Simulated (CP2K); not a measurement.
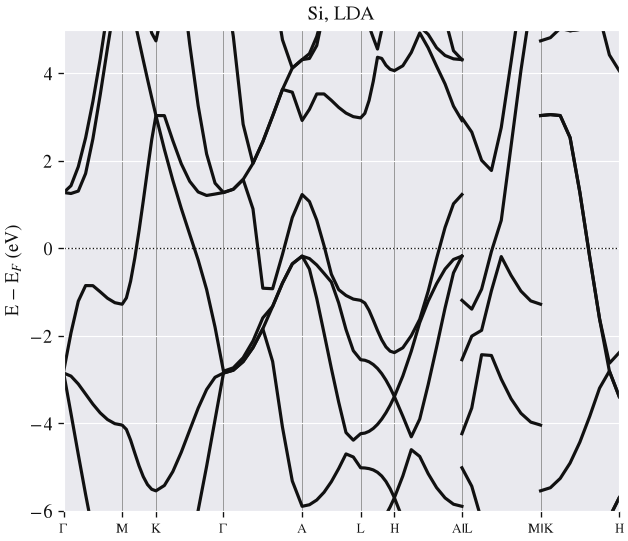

Band structure. Energies are counted from the Fermi level.

**Which Bravais lattice do the labels of the path belong to?**

A hexagonal (primitive) lattice: the path Γ–M–K–Γ–A–L–H–A|L–M|K–H runs through the special points of its Brillouin zone.

System: Si, space group P6/mmm (No. 191), 2 atoms in the cell.

```xyz
2
Lattice="4.1209 0.0000 0.0000 -2.0605 3.5688 0.0000 0.0000 0.0000 2.6548" Properties=species:S:1:pos:R:3 pbc="T T T"
Si    0.0000    2.3792    1.3274
Si    2.0605    1.1896    1.3274
```

Level of theory: LDA, GTH_POTENTIALS Si GTH-PADE-q4; TZVP-MOLOPT-PBE-GTH basis, no spin polarisation, no spin-orbit coupling, 8×8×10 k mesh, Fermi-Dirac smearing of 0.01 eV; code CP2K.

**Is there a gap at the Fermi level?**

A metal: bands cross the Fermi level along this path.

**Which levels at Γ lie nearest to the Fermi level?**

At Γ the nearest levels lie 2.81 eV below and 1.28 eV above the Fermi level.

The basis of atomic orbitals isn't converged, which shifts gaps and empty levels. The cell is at −4 GPa in this functional. The cell was built by a generator and needn't be a form met in nature. Bands are joined in order of energy, so crossings between the computed points show as kinks or gaps.

Cost: the LDA band structure behind this (2 atoms in its input) took 35 s (wall time) on one thread of Arm Neoverse V2. Launch command: `OMP_NUM_THREADS=1 cp2k.psmp -i si_bands.inp -o si_bands.out`. The host was shared, so the time is rough.
